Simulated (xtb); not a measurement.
**C3H7Cu: property calculation**

The run: property calculation of C3H7Cu (Cu(C2H4)Me), SMILES [CH3][Cu]1<-[CH2]=[CH2]->1. Method and program: GFN2-xTB (xtb 6.7.1).

The geometry comes from this level: GFN2-xTB.

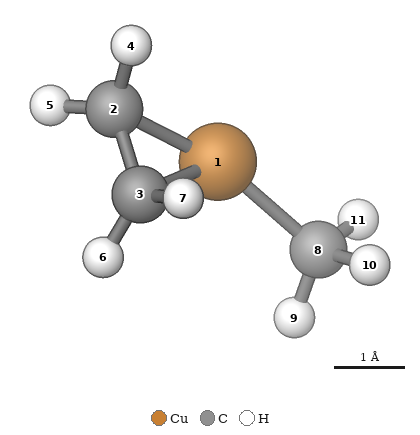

Fig. 1: The structure (ball-and-stick view, seen at a tilt; atoms are numbered from 1 in the order of the input). Sticks mark near contacts. Bond lengths as drawn: C–C 1.40 Å, C–Cu 1.92 to 1.99 Å and C–H 1.08 to 1.10 Å.

Key numbers

| quantity | value |
| --- | --- |
| outcome | converged |
| electrons treated | 30 |
| total energy | −13.820047 hartree |
| dispersion energy | −0.004826 hartree |
| basis functions | 29 |
| HOMO | −9.73 eV |
| LUMO | −6.81 eV |
| dipole moment | 2.98 D |
| hardware | 1 thread of Intel Xeon (Granite Rapids), 64 GiB of memory available, shared host |
| peak memory | 0.077 GiB |

Notes

Settings noted for this run: method = gfn2-xtb; task = fod; x = {"etemp": 10}.

The input (start.xyz)
```
11
start
Cu     0.289580     0.585390    -0.207110
C      0.317940     0.644920     1.714730
C     -0.264350    -0.538020     1.256210
H      1.320050     0.602400     2.141680
H     -0.327350     1.412120     2.142420
H     -1.333890    -0.653850     1.216850
H      0.295690    -1.455880     1.216870
C     -0.031770    -0.062710    -2.061560
H     -1.084780    -0.176090    -2.335900
H      0.436240    -1.019720    -2.309240
H      0.382640     0.661440    -2.774970
```

File detailed.inp
```
$scc
   temp=10
$end
```

Launched with:
```bash
xtb start.xyz --etemp 10 --input detailed.inp --fod --gfn 2 --uhf 0 > out.txt
```

What the program printed
```
* xtb version 6.7.1
   ID    Z sym.   atoms
    1   29 Cu     1
    2    6 C      2, 3, 8
    3    1 H      4-7, 9-11

           -------------------------------------------------
          |                Calculation Setup                |
           -------------------------------------------------

          program call               : xtb start.xyz --etemp 10 --input detailed.inp --fod --gfn 2 --uhf 0
          coordinate file            : start.xyz
          omp threads                :                     1

           -------------------------------------------------
          |                 G F N 2 - x T B                 |
           -------------------------------------------------

      * Hamiltonian:
        H0-scaling (s, p, d)           1.850000    2.230000    2.230000
        zeta-weighting                 0.500000
      * Dispersion:
        s8                             2.700000
        a1                             0.520000
        a2                             5.000000
        s9                             5.000000
      * Repulsion:
        kExp                           1.500000    1.000000
        rExp                           1.000000
      * Coulomb:
        alpha                          2.000000
        third order                    shell-resolved
        anisotropic                    true
        a3                             3.000000
        a5                             4.000000
        cn-shift                       1.200000
        cn-exp                         4.000000
        max-rad                        5.000000

          ...................................................
          :                      SETUP                      :
          :.................................................:
          :  # basis functions                  29          :
          :  # atomic orbitals                  28          :
          :  # shells                           16          :
          :  # electrons                        30          :
          :  max. iterations                   250          :
          :  Hamiltonian                  GFN2-xTB          :
          :  restarted?                      false          :
          :  GBSA solvation                  false          :
          :  PC potential                    false          :
          :  electronic temp.           10.0000000     K    :
          :  accuracy                    1.0000000          :
          :  -> integral cutoff          0.2500000E+02      :
          :  -> integral neglect         0.1000000E-07      :
          :  -> SCF convergence          0.1000000E-05 Eh   :
          :  -> wf. convergence          0.1000000E-03 e    :
          :  Broyden damping             0.4000000          :
          :  net charge                          0          :
          :  unpaired electrons                  0          :
          ...................................................

 iter      E             dE          RMSdq      gap      omega  full diag
   1    -13.9154950 -0.139155E+02  0.476E+00    3.69       0.0  T
   2    -13.9704788 -0.549838E-01  0.390E+00    2.07       1.0  T
   3    -13.9782426 -0.776384E-02  0.297E+00    2.48       1.0  T
   4    -13.9804673 -0.222467E-02  0.191E+00    2.29       1.0  T
   5    -13.9847232 -0.425586E-02  0.823E-01    2.83       1.0  T
   6    -13.9845174  0.205749E-03  0.539E-01    2.77       1.0  T
   7    -13.9853768 -0.859393E-03  0.990E-02    2.94       1.0  T
   8    -13.9853719  0.492554E-05  0.675E-02    2.94       1.0  T
   9    -13.9853832 -0.112890E-04  0.144E-02    2.92       2.1  T
  10    -13.9853837 -0.506041E-06  0.104E-02    2.92       2.9  T
  11    -13.9853840 -0.357884E-06  0.289E-03    2.92      10.4  T
  12    -13.9853840 -0.756439E-08  0.238E-03    2.92      12.7  T
  13    -13.9853841 -0.204144E-07  0.703E-04    2.92      42.9  T
  14    -13.9853841 -0.237254E-08  0.254E-04    2.92     118.5  T

   *** convergence criteria satisfied after 14 iterations ***

         #    Occupation            Energy/Eh            Energy/eV
      -------------------------------------------------------------
         1        2.0000           -0.6463171             -17.5872
       ...           ...                  ...                  ...
         9        2.0000           -0.4279909             -11.6462
        10        2.0000           -0.4077702             -11.0960
        11        2.0000           -0.3902658             -10.6197
        12        2.0000           -0.3796958             -10.3320
        13        2.0000           -0.3623401              -9.8598
        14        2.0000           -0.3589991              -9.7689
        15        2.0000           -0.3577494              -9.7349 (HOMO)
        16                         -0.2503140              -6.8114 (LUMO)
        17                         -0.0462256              -1.2579
        18                         -0.0046683              -0.1270
        19                          0.1226862               3.3385
        20                          0.1515543               4.1240
       ...                                ...                  ...
        28                          0.5374539              14.6249
      -------------------------------------------------------------
                  HL-Gap            0.1074354 Eh            2.9235 eV
             Fermi-level                  NaN Eh               NaN eV

 SCC (total)                   0 d,  0 h,  0 min,  0.004 sec
 SCC setup                      ...        0 min,  0.000 sec (  1.759%)
 Dispersion                     ...        0 min,  0.000 sec (  1.040%)
 classical contributions        ...        0 min,  0.000 sec (  0.379%)
 integral evaluation            ...        0 min,  0.001 sec ( 16.439%)
 iterations                     ...        0 min,  0.002 sec ( 52.196%)
 molecular gradient             ...        0 min,  0.001 sec ( 26.944%)
 printout                       ...        0 min,  0.000 sec (  1.076%)

         :::::::::::::::::::::::::::::::::::::::::::::::::::::
         ::                     SUMMARY                     ::
         :::::::::::::::::::::::::::::::::::::::::::::::::::::
         :: total energy             -13.820046712599 Eh    ::
         :: gradient norm              0.000910753758 Eh/a0 ::
         :: HOMO-LUMO gap              2.923466539954 eV    ::
         ::.................................................::
         :: SCC energy               -13.985378945210 Eh    ::
         :: -> isotropic ES            0.011431116267 Eh    ::
         :: -> anisotropic ES          0.004049056020 Eh    ::
         :: -> anisotropic XC         -0.034570094533 Eh    ::
         :: -> dispersion             -0.004826041582 Eh    ::
         :: repulsion energy           0.165332232611 Eh    ::
         :: add. restraining           0.000000000000 Eh    ::
         :: total charge               0.000000000000 e     ::
         :::::::::::::::::::::::::::::::::::::::::::::::::::::

           -------------------------------------------------
          |                Property Printout                |
           -------------------------------------------------

    * Orbital Energies and Occupations

         #    Occupation            Energy/Eh            Energy/eV
      -------------------------------------------------------------
         1        2.0000           -0.6463171             -17.5872
       ...           ...                  ...                  ...
         3        2.0000           -0.5600309             -15.2392
         4        2.0000           -0.5250306             -14.2868
         5        2.0000           -0.4967588             -13.5175
         6        2.0000           -0.4608781             -12.5411
         7        2.0000           -0.4572304             -12.4419
         8        2.0000           -0.4290594             -11.6753
         9        2.0000           -0.4279909             -11.6462
        10        2.0000           -0.4077702             -11.0960
        11        2.0000           -0.3902658             -10.6197
        12        2.0000           -0.3796958             -10.3320
        13        2.0000           -0.3623401              -9.8598
        14        2.0000           -0.3589991              -9.7689
        15        2.0000           -0.3577494              -9.7349 (HOMO)
        16                         -0.2503140              -6.8114 (LUMO)
        17                         -0.0462256              -1.2579
        18                         -0.0046683              -0.1270
        19                          0.1226862               3.3385
        20                          0.1515543               4.1240
        21                          0.1624569               4.4207
        22                          0.1917133               5.2168
        23                          0.2333069               6.3486
        24                          0.2409979               6.5579
        25                          0.3476285               9.4595
        26                          0.3702503              10.0750
       ...                                ...                  ...
        28                          0.5374539              14.6249
      -------------------------------------------------------------
                  HL-Gap            0.1074354 Eh            2.9235 eV
             Fermi-level                  NaN Eh               NaN eV

     #   Z          covCN         q      C6AA      α(0)
     1  29 Cu       2.567     0.113   147.557    27.660
     2   6 C        3.693    -0.093    22.459     6.781
     3   6 C        3.695    -0.071    22.032     6.715
     4   1 H        0.925     0.062     2.181     2.310
     5   1 H        0.925     0.061     2.182     2.310
     6   1 H        0.926     0.045     2.386     2.416
     7   1 H        0.926     0.045     2.386     2.415
     8   6 C        3.612    -0.214    25.352     7.269
     9   1 H        0.924     0.018     2.758     2.597
    10   1 H        0.924     0.018     2.758     2.597
    11   1 H        0.924     0.015     2.814     2.623

 Mol. C6AA /au·bohr⁶  :       1379.209097
 Mol. C8AA /au·bohr⁸  :      49520.654385
 Mol. α(0) /au        :         65.692161

NFOD :    30.0000

 Loewdin FODpop      n(s)   n(p)   n(d)
     1Cu   11.0450   0.746  0.660  9.638
     2C     4.0165   0.934  3.083  0.000
     3C     3.9834   0.980  3.004  0.000
     4H     0.9494   0.949  0.000  0.000
     5H     0.9495   0.949  0.000  0.000
     6H     0.9607   0.961  0.000  0.000
     7H     0.9607   0.961  0.000  0.000
     8C     4.1832   0.891  3.292  0.000
     9H     0.9835   0.983  0.000  0.000
    10H     0.9837   0.984  0.000  0.000
    11H     0.9845   0.984  0.000  0.000

Wiberg/Mayer (AO) data.
largest (>0.10) Wiberg bond orders for each atom

 ---------------------------------------------------------------------------
     #   Z sym  total        # sym  WBO       # sym  WBO       # sym  WBO
 ---------------------------------------------------------------------------
     1  29 Cu   2.127 --     8 C    0.889     2 C    0.584     3 C    0.517
     2   6 C    3.994 --     3 C    1.450     5 H    0.940     4 H    0.940
                             1 Cu   0.584
     3   6 C    3.987 --     2 C    1.450     7 H    0.979     6 H    0.979
                             1 Cu   0.517
     4   1 H    0.996 --     2 C    0.940
     5   1 H    0.996 --     2 C    0.940
     6   1 H    0.998 --     3 C    0.979
     7   1 H    0.998 --     3 C    0.979
     8   6 C    3.937 --    10 H    0.981     9 H    0.980    11 H    0.965
                             1 Cu   0.889
     9   1 H    1.000 --     8 C    0.980
    10   1 H    1.000 --     8 C    0.981
    11   1 H    1.000 --     8 C    0.965
 ---------------------------------------------------------------------------

Topologies differ in total number of bonds
Writing topology from bond orders to xtbtopo.mol

molecular dipole:
                 x           y           z       tot (Debye)
 q only:        0.070       0.142       0.787
   full:        0.192       0.387       1.088       2.977
molecular quadrupole (traceless):
                xx          xy          yy          xz          yz          zz
 q only:        0.812       0.156       1.050       0.208       0.417      -1.861
  q+dip:        0.804       0.251       1.178       0.925       1.861      -1.983
   full:        1.418       0.467       2.126      -0.103      -0.213      -3.544

 cube_pthr     :   0.050
 cube_step     :   0.400
 cube_boundoffset     :   3.000
 non-zero P (%):  40.460   nmat:     176
 Grid Boundaries (x y z) :
   5.4945329708052117        5.6685200550990160        7.0485870439093237
  -5.5206867803699593       -5.7512144703124068       -8.2439333040379843
 Total # of points       31668
 writing fod.cub
 N    (numint) : 20.843
cpu  time for cube

           -------------------------------------------------
          | TOTAL ENERGY              -13.820046712599 Eh   |
          | GRADIENT NORM               0.000910753758 Eh/α |
          | HOMO-LUMO GAP               2.923466539954 eV   |
           -------------------------------------------------

------------------------------------------------------------------------
------------------------------------------------------------------------
 total:
 *  cpu-time:     0 d,  0 h,  0 min,  0.221 sec
 * ratio c/w:     1.000 speedup
 SCF:
 *  cpu-time:     0 d,  0 h,  0 min,  0.004 sec
 * ratio c/w:     0.999 speedup
```

Standard error
```
normal termination of xtb
```

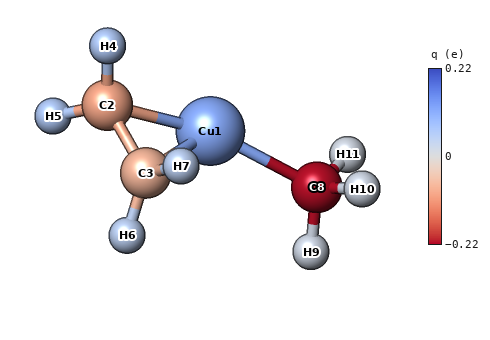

Fig. 2: Mulliken charges, as the colour of each atom (ball-and-stick view, seen at a tilt; atoms are numbered from 1 in the order of the input). By element: Cu +0.11, C −0.21 to −0.07 and H +0.01 to +0.06 e.
